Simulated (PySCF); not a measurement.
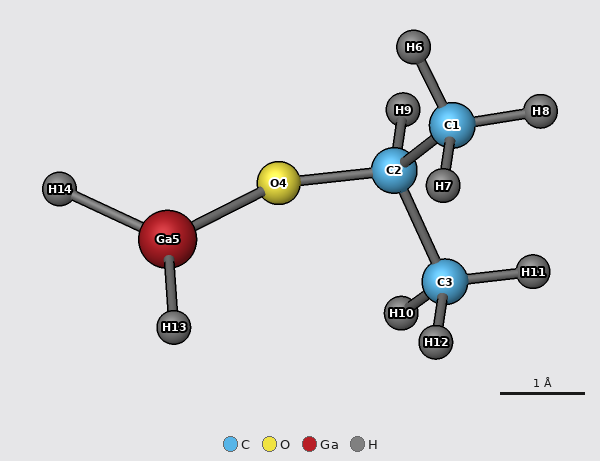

*The input geometry (ball-and-stick view, seen at a tilt; atoms are numbered from 1 in the order of the input). Sticks mark near contacts.*

Bond lengths as drawn: C–C 1.53 Å, C–H 1.09 to 1.10 Å, C–O 1.41 Å, Ga–H 1.54 to 1.56 Å and Ga–O 1.70 Å.

# C₃H₉GaO: geometry relaxation

System: C₃H₉GaO.
Method: PBE0-D3(BJ)/ma-def2-SVP geometry optimisation, gas phase (PySCF 2.14.0).

### The input
```
{"job": {"xc": "PBE0", "basis": "ma-def2-SVP", "d3": "d3bj", "grid": 1, "kind": "geom"}, "charge": 0, "multiplicity": 1}
C     -0.928740     0.083799     1.288055
C     -0.445539    -0.593730     0.008759
C     -1.021528     0.094783    -1.225377
O      0.965306    -0.584753    -0.041887
Ga     2.475076     0.205542    -0.089072
H     -0.489430    -0.408857     2.153627
H     -0.612883     1.127433     1.282915
H     -2.011994     0.035705     1.361853
H     -0.760235    -1.647424     0.014892
H     -0.647426    -0.390644    -2.124844
H     -2.107308     0.045828    -1.216876
H     -0.705459     1.138159    -1.236950
H      2.700480     1.746254    -0.110076
H      3.588325    -0.853041    -0.109351
```

The first line tells a small driver script what to run in PySCF; the rest is the geometry in Å.

Run on 1 CPU thread, shared host.

Launched with:
```bash
OMP_NUM_THREADS=1 python <driver script> task.json out
```

### Log
```
step   0  E = -2118.95499461  max force = 0.043498
step   1  E = -2118.96101890  max force = 0.011255
step   2  E = -2118.96374519  max force = 0.008520
step   3  E = -2118.96396448  max force = 0.000871
step   4  E = -2118.96401049  max force = 0.000491
step   5  E = -2118.96401364  max force = 0.000211
optimisation converged
```

### Trajectory as extended XYZ (Å, eV, eV/Å), 6 frames, from step=0 to step=5
```
14
Properties=species:S:1:pos:R:3:forces:R:3 step=0 energy=-57659.70232
C    -0.9287    0.0838    1.2881    0.3636  -0.3971  -0.5137
C    -0.4455   -0.5937    0.0088    0.4699   0.8376  -0.0168
C    -1.0215    0.0948   -1.2254    0.4025  -0.4071   0.4887
O     0.9653   -0.5847   -0.0419   -2.2368  -1.2534   0.0653
Ga    2.4751    0.2055   -0.0891    1.5278   0.9096  -0.0474
H    -0.4894   -0.4089    2.1536    0.1016  -0.1560   0.3724
H    -0.6129    1.1274    1.2829    0.0349   0.4005   0.0554
H    -2.0120    0.0357    1.3619   -0.4730   0.0260   0.0961
H    -0.7602   -1.6474    0.0149   -0.0255  -0.1869   0.0041
H    -0.6474   -0.3906   -2.1248    0.0685  -0.1588  -0.3841
H    -2.1073    0.0458   -1.2169   -0.4748   0.0315  -0.0706
H    -0.7055    1.1382   -1.2369    0.0281   0.4063  -0.0446
H     2.7005    1.7463   -0.1101   -0.1796   0.1935   0.0043
H     3.5883   -0.8530   -0.1094    0.3927  -0.2456  -0.0089
14
Properties=species:S:1:pos:R:3:forces:R:3 step=1 energy=-57659.86625
C    -0.9010    0.0907    1.2883    0.0086  -0.1124  -0.0708
C    -0.4644   -0.6103    0.0094    0.1042   0.3816  -0.0020
C    -0.9935    0.1024   -1.2273    0.0163  -0.1139   0.0690
O     0.9261   -0.7211   -0.0416    0.5788  -0.3079  -0.0255
Ga    2.4792    0.1732   -0.0892   -0.4042  -0.0026   0.0138
H    -0.4988   -0.4336    2.1665   -0.0075  -0.0174   0.0487
H    -0.5223    1.1247    1.2978   -0.0283   0.0580   0.0211
H    -1.9976    0.1170    1.3685   -0.0347   0.0363   0.0429
H    -0.8564   -1.6463    0.0187   -0.0463   0.0396   0.0044
H    -0.6575   -0.4144   -2.1372   -0.0133  -0.0178  -0.0480
H    -2.0931    0.1290   -1.2252   -0.0372   0.0390  -0.0431
H    -0.6153    1.1361   -1.2565   -0.0316   0.0593  -0.0132
H     2.4881    1.7424   -0.1029   -0.0584  -0.0307   0.0033
H     3.7046   -0.7907   -0.1136   -0.0466  -0.0112  -0.0006
14
Properties=species:S:1:pos:R:3:forces:R:3 step=2 energy=-57659.94043
C    -0.8167    0.1362    1.2890   -0.0743   0.0422   0.0805
C    -0.4856   -0.6152    0.0099   -0.1866  -0.1924   0.0079
C    -0.9125    0.1503   -1.2315   -0.0811   0.0432  -0.0821
O     0.8658   -0.9733   -0.0437    0.4381   0.0949  -0.0063
Ga    2.3377    0.0585   -0.0870   -0.1375  -0.0592   0.0042
H    -0.4735   -0.4319    2.1691   -0.0234   0.0274  -0.0525
H    -0.3281    1.1276    1.2999   -0.0418  -0.0573   0.0106
H    -1.9058    0.2902    1.3843    0.1005   0.0291   0.0096
H    -1.0353   -1.5796    0.0257   -0.0471   0.1248   0.0021
H    -0.6373   -0.4085   -2.1410   -0.0196   0.0288   0.0534
H    -2.0056    0.3053   -1.2426    0.0984   0.0290  -0.0158
H    -0.4250    1.1415   -1.2688   -0.0434  -0.0578  -0.0089
H     2.2045    1.6247   -0.0883   -0.0082  -0.0957   0.0021
H     3.6192   -0.8260   -0.1195    0.0259   0.0431  -0.0049
14
Properties=species:S:1:pos:R:3:forces:R:3 step=3 energy=-57659.94640
C    -0.8090    0.1386    1.2885   -0.0100   0.0403   0.0383
C    -0.4873   -0.6245    0.0117   -0.0262  -0.0427   0.0082
C    -0.8889    0.1470   -1.2369   -0.0172   0.0412  -0.0329
O     0.8664   -1.0118   -0.0316   -0.0111   0.0106  -0.0051
Ga    2.3119    0.0456   -0.0811    0.0100  -0.0405   0.0008
H    -0.4973   -0.4422    2.1707   -0.0052   0.0139  -0.0237
H    -0.2893    1.1126    1.3095   -0.0104  -0.0410  -0.0004
H    -1.8901    0.3353    1.3744    0.0328  -0.0041  -0.0105
H    -1.0676   -1.5665    0.0272    0.0070  -0.0107  -0.0006
H    -0.6370   -0.4283   -2.1414   -0.0019   0.0111   0.0226
H    -1.9730    0.3463   -1.2504    0.0347  -0.0043   0.0045
H    -0.3696    1.1203   -1.2851   -0.0115  -0.0410  -0.0009
H     2.0948    1.5938   -0.0715    0.0367   0.0448  -0.0010
H     3.6428   -0.7648   -0.1287   -0.0279   0.0224   0.0006
14
Properties=species:S:1:pos:R:3:forces:R:3 step=4 energy=-57659.94765
C    -0.8124    0.1401    1.2888    0.0052  -0.0066  -0.0091
C    -0.4890   -0.6249    0.0129    0.0158   0.0204  -0.0022
C    -0.9012    0.1406   -1.2369    0.0082  -0.0041   0.0112
O     0.8692   -0.9964   -0.0350   -0.0252   0.0058   0.0003
Ga    2.3206    0.0528   -0.0820   -0.0093   0.0011   0.0001
H    -0.4989   -0.4381    2.1709    0.0010  -0.0006   0.0041
H    -0.2942    1.1134    1.3071    0.0075   0.0015  -0.0018
H    -1.8927    0.3348    1.3737   -0.0058   0.0021  -0.0019
H    -1.0591   -1.5726    0.0328    0.0054  -0.0173   0.0007
H    -0.6492   -0.4361   -2.1395    0.0011  -0.0028  -0.0024
H    -1.9849    0.3345   -1.2464   -0.0070   0.0008   0.0027
H    -0.3865    1.1145   -1.2898    0.0084   0.0017  -0.0012
H     2.1423    1.6091   -0.0714   -0.0017  -0.0016   0.0004
H     3.6415   -0.7709   -0.1299   -0.0035  -0.0006  -0.0010
14
Properties=species:S:1:pos:R:3:forces:R:3 step=5 energy=-57659.94774
C    -0.8087    0.1432    1.2883   -0.0018  -0.0038  -0.0006
C    -0.4898   -0.6260    0.0143   -0.0052  -0.0023  -0.0014
C    -0.9004    0.1376   -1.2368   -0.0003  -0.0022   0.0017
O     0.8666   -1.0011   -0.0347    0.0064   0.0108   0.0012
Ga    2.3146    0.0530   -0.0824    0.0003   0.0010  -0.0010
H    -0.4999   -0.4353    2.1721    0.0005   0.0002   0.0013
H    -0.2829    1.1126    1.3049    0.0016   0.0007  -0.0015
H    -1.8878    0.3460    1.3721   -0.0013   0.0023  -0.0001
H    -1.0611   -1.5734    0.0372   -0.0022   0.0011   0.0006
H    -0.6540   -0.4435   -2.1382    0.0000  -0.0016   0.0002
H    -1.9830    0.3385   -1.2444   -0.0020   0.0015   0.0010
H    -0.3789    1.1078   -1.2939    0.0023   0.0008  -0.0006
H     2.1336    1.6092   -0.0695   -0.0020  -0.0068   0.0003
H     3.6366   -0.7679   -0.1336    0.0038  -0.0017  -0.0010
```

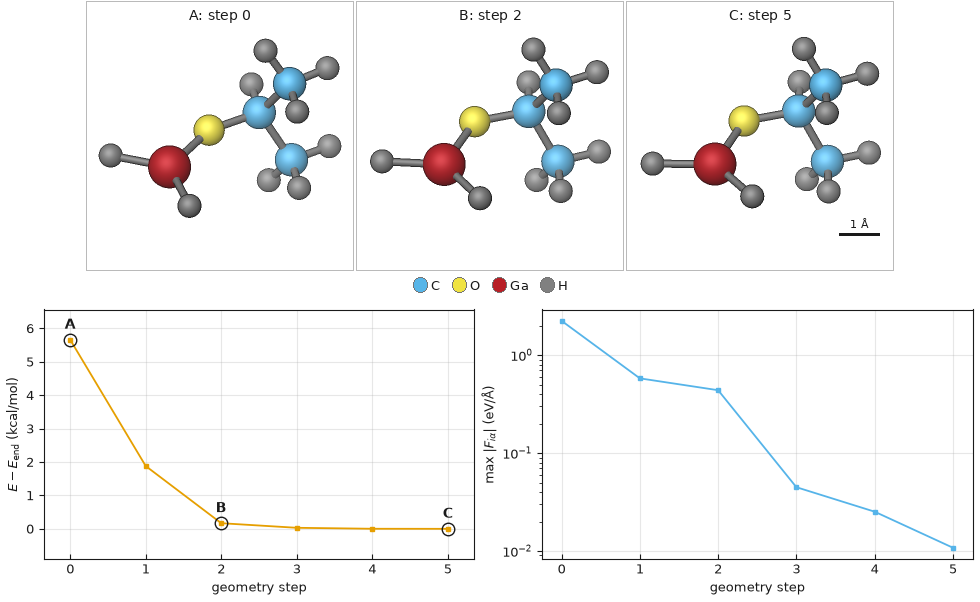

*Frames of the relaxation (ball-and-stick view, seen at a tilt) above the curves, on which the letters mark them (steps are counted from 0).*

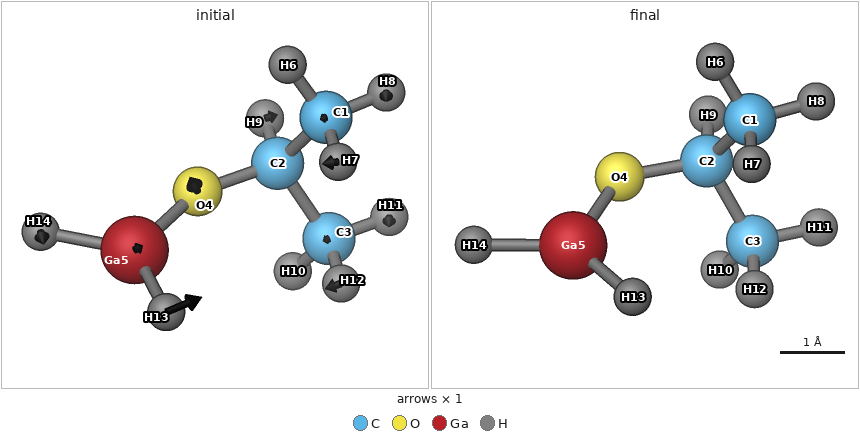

*Before (left) and after (right) the relaxation, at one scale (ball-and-stick view, seen at a tilt). The black arrows give the displacements, at true length.*

Over 5 geometry steps the energy falls by 5.66 kcal/mol. Largest force component: 2.2 eV/Å at the start, 0.011 eV/Å at the end. The largest move after the best rigid fit is that of H13, 0.66 Å. Largest moves by element: H 0.66 Å, O 0.37 Å, Ga 0.17 Å, C 0.12 Å. Among the contacts that change: O4–Ga5 1.705 → 1.792 Å, Ga5–H14 1.536 → 1.557 Å, C1–H6 1.089 → 1.100 Å, Ga5–H13 1.557 → 1.567 Å. Among the angles that change: C2–O4–Ga5 152.7° → 128.5°, O4–Ga5–H13 126.0° → 119.4°, O4–Ga5–H14 108.8° → 112.1°. (Atoms are counted from 1 in the order of the input.)

### Summary

| quantity | value |
| --- | --- |
| outcome | converged |
| total energy | −2118.964014 hartree |
| dipole moment | 1.26 D |
| point group | Cs |
| wall time | 88 s |
| peak memory | 0.65 GiB |

Hardware: one thread of AMD EPYC 7R43. The machine was shared with other jobs.
